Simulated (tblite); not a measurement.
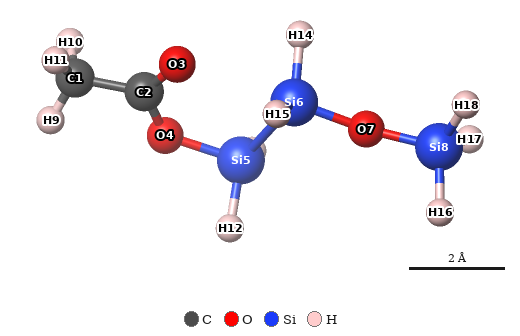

The input geometry (ball-and-stick view, seen at a tilt; atoms are numbered from 1 in the order of the input).

**Frequency calculation of C₂H₁₀O₃Si₃**

- system: C₂H₁₀O₃Si₃
- method: GFN2-xTB harmonic vibrations, gas phase (tblite 0.8.0)

It belongs to a series of runs on one base structure; here: H on Si replaced by OCOCH3.

The input:
```
{"job": {"kind": "ir", "xc": "GFN2-xTB", "basis": "xTB"}, "charge": 0, "multiplicity": 1}
C     -3.833499     0.030507    -0.372325
C     -2.329430     0.082506    -0.350003
O     -1.696391     1.083174    -0.597390
O     -1.772752    -1.064474    -0.052100
Si    -0.103672    -1.334974     0.024487
Si     0.883602     0.680768    -0.477424
O      2.481423     0.336498    -0.384768
Si     4.084994     0.398342    -0.272714
H     -4.192890    -0.712940     0.332895
H     -4.149531    -0.259191    -1.373464
H     -4.240775     1.012058    -0.149053
H     -0.034594    -1.903898     1.378343
H     -0.020901    -2.473758    -0.901653
H      0.700307     1.162901    -1.850189
H      0.678593     1.762031     0.491300
H      4.414980     0.104542     1.121435
H      4.580123    -0.630717    -1.185565
H      4.541656     1.732941    -0.658230
```

The first line tells a small driver script what to run in tblite; the rest is the geometry in Å.

Hardware: 1 CPU thread, shared host.

Command:
```bash
OMP_NUM_THREADS=1 python <driver script> task.json out
```

Output:
```
mode    cm-1     km/mol
  1      15.1      1.64
  2      20.8      0.89
  3      31.2      0.50
  4      33.3      0.66
  5      45.0      0.19
  6      96.2     11.43
  7     107.0      0.86
  8     142.2      7.78
  9     150.6      5.08
 10     216.8     14.14
 11     338.7     41.97
 12     369.1     26.36
 13     460.3      6.40
 14     470.9      2.10
 15     551.5     35.40
 16     569.3     10.36
 17     596.1      3.66
 18     600.2     41.85
 19     613.8     67.82
 20     639.4     37.89
 21     673.9    225.73
 22     700.2     10.35
 23     710.5    683.77
 24     769.7     64.35
 25     778.1    479.88
 26     781.5    434.12
 27     786.2    252.10
 28     814.7    120.83
 29     833.2    163.76
 30     967.1     30.15
 31    1003.8     24.56
 32    1016.9     22.41
 33    1100.0    743.47
 34    1263.3    462.04
 35    1362.6     57.20
 36    1438.8     12.77
 37    1443.2     10.67
 38    1724.3    402.65
 39    2169.2     72.27
 40    2193.8    591.43
 41    2197.6     28.05
 42    2210.3    213.75
 43    2246.2    450.46
 44    2250.7    467.45
 45    2271.9     90.56
 46    3017.1      1.87
 47    3050.8      1.40
 48    3063.6      7.30
```

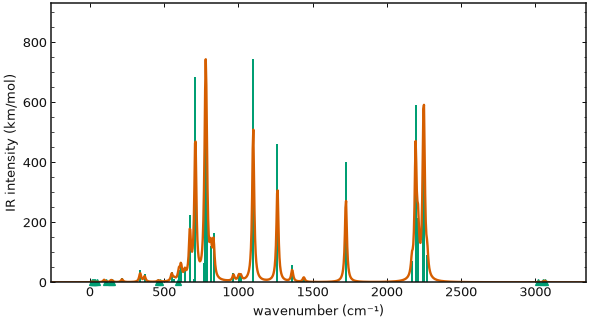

Harmonic infrared spectrum, unscaled: sticks (degenerate modes added up, dark ones marked on the axis) with a Lorentzian envelope of 16 cm⁻¹ full width, scaled to the tallest stick. 48 modes from 15 to 3064 cm⁻¹, none imaginary. The strongest line is at 1100 cm⁻¹ (743 km/mol).

Key numbers:

- outcome: converged
- total energy: −733.3520 eV
- zero-point energy: 69.9160 kcal/mol
- wall time: 1.4 s
- peak memory: 0.18 GiB

Hardware used: one thread of Arm Neoverse N1. The machine was shared with other jobs.
